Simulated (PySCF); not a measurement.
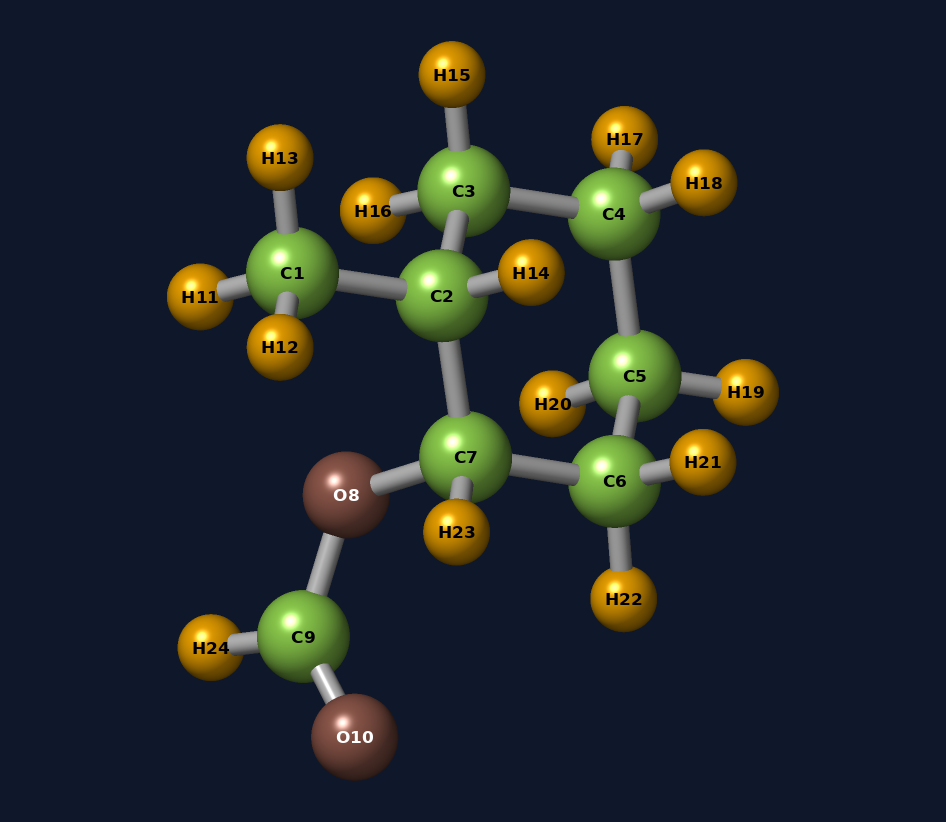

Every bond is drawn as one stick. The geometry was computed by an optimisation with PBE0-D3(BJ)/def2-SVP. No frequency run is at hand to confirm it as a minimum. Computed with PBE0/pcSseg-1 in acetone (IEF-PCM) (PySCF 2.14.0).

Question. Which bond between heavy atoms has the lowest Mayer bond order?

Answer. C7–O8, 0.76, at 1.443 Å.

List the Mayer bond orders of C1–C2, C2–C3, C2–C7, C3–C4, C4–C5, C5–C6, C6–C7, C7–O8, O8–C9, C9–O10 (bonds between heavy atoms, one of each equivalent set).

| bond | Mayer order | length (Å) |
| --- | --- | --- |
| C1–C2 | 1.05 | 1.521 |
| C2–C3 | 0.98 | 1.530 |
| C2–C7 | 1.00 | 1.526 |
| C3–C4 | 1.04 | 1.525 |
| C4–C5 | 1.04 | 1.525 |
| C5–C6 | 1.02 | 1.524 |
| C6–C7 | 1.05 | 1.522 |
| C7–O8 | 0.76 | 1.443 |
| O8–C9 | 1.17 | 1.328 |
| C9–O10 | 1.90 | 1.198 |

Run time: the PBE0/pcSseg-1 NMR shielding run behind this (24 atoms in its input) needed 97 s of wall time on one thread (processor not recorded).
